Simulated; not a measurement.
CH4AlBrCl2

```xyz
9

Al    0.1169   -0.4780   -0.1703
Cl   -0.0810    0.0049    2.3174
Cl    1.8778    0.5618   -0.7347
C    -1.6370   -0.0629   -0.8968
H    -2.4417   -0.6092   -0.3656
H    -1.8480    1.0237   -0.8328
H    -1.6813   -0.3497   -1.9675
Br    0.5278   -2.7073    0.4913
H     0.2045   -1.3148    2.1251
```

Level of theory: RKS PBE-D4/def2-SVP.

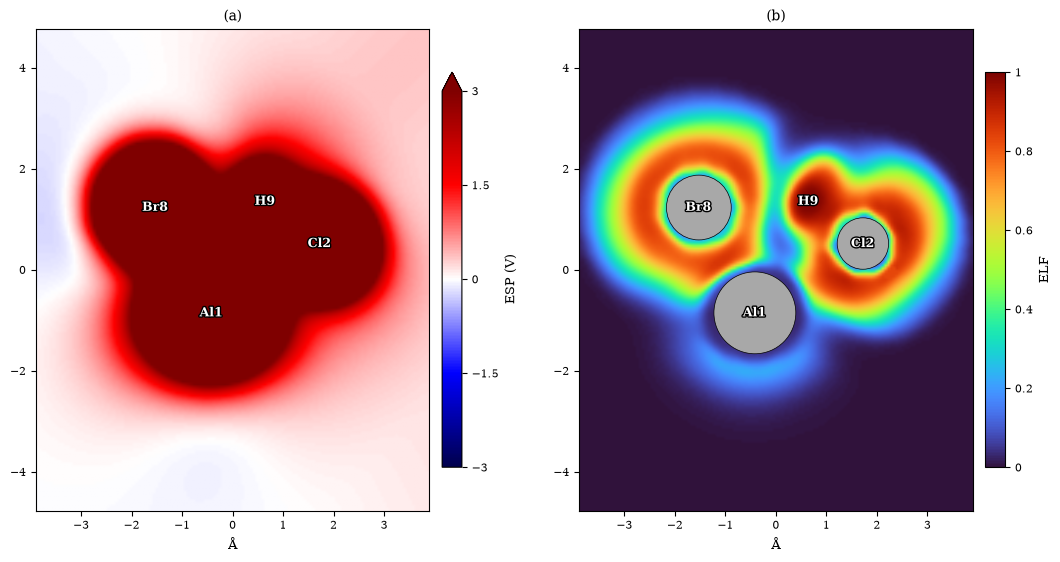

Figure 1. (a) molecular electrostatic potential; (b) electron localisation function on the plane of atoms Cl2, Al1 and Br8. Grey discs cover the atomic cores in the ELF map.

**What does the map show?**

The section cuts through Al, Cl, Br and H sites.
Al–Br (2.36 Å): the ELF peaks at about 0.85 in the valence shell of Br, 1.2 Å from its nucleus, and is about 0.85 at the midpoint.
Cl–H (1.36 Å): the ELF climbs to about 1 towards the hydrogen, as it does in any bond to H; a covalent bond by its length.
The ELF also peaks beside Cl2 and Br8, away from the bonds: lone-pair regions.
The potential has no marked negative region in this plane.

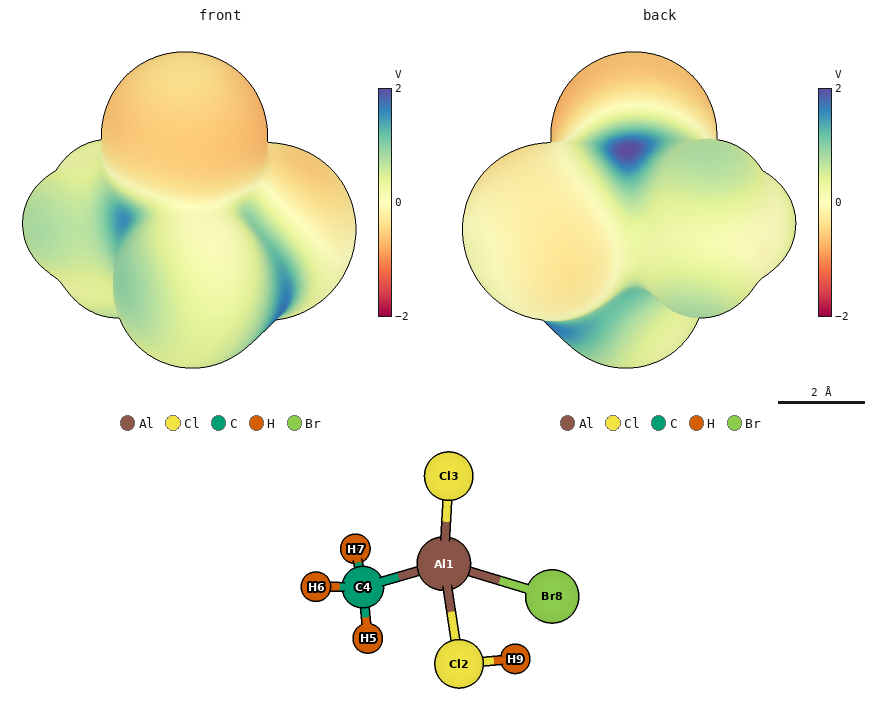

Figure 2. The electrostatic potential painted on the density surface at 0.002 e/bohr³, seen from the front and from behind; red is negative and blue positive. The bare structure is drawn below in the same view.

**Describe the electrostatic potential map.**

The most negative region (about −0.7 V, or −16 kcal/mol for a unit charge) lies over Cl3, the most positive (about +1.8 V, or +42 kcal/mol for a unit charge) over Al1.

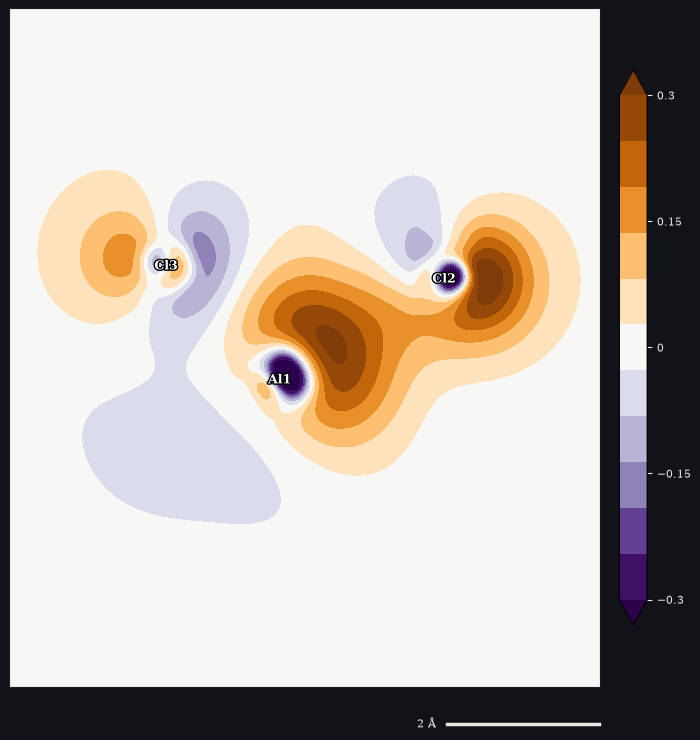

Figure 3. The LUMO on the plane of atoms Cl2, Al1 and Cl3 (values in Å⁻³ᐟ²; the overall sign is arbitrary).

**What is the character of this orbital?**

Its weight (Hirshfeld) is mainly on Cl2 (about 35 %), H9 (about 25 %), Al1 (about 20 %) and Br8 (about 15 %). Its energy is −1.08 eV.

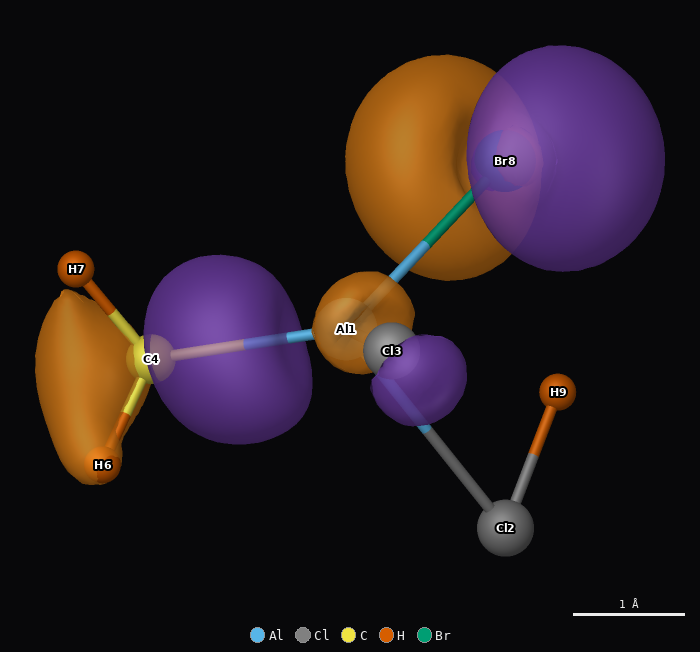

Figure 4. The HOMO at ±0.15 Å⁻³ᐟ² (orange and purple are the two phases), seen from one side.

**Describe this orbital and give its energy.**

Its weight (Hirshfeld) is mainly on Br8 (about 60 %), C4 (about 20 %), Al1 (about 10 %) and Cl3 (about 5 %). Its energy is −7.11 eV.

Run time: the PBE-D4/def2-SVP relaxation behind this (9 atoms in its input) took 22 s of wall time on 4 threads of Arm Neoverse V1, with a peak memory of 0.19 GiB. Launch command: `dft run input.yaml --threads 4 --pin off --max-ram 5120MiB --backend cpu --events-out ev --progress --plain --runs-dir out`. The host was shared, so the time is rough. The program was a development build.
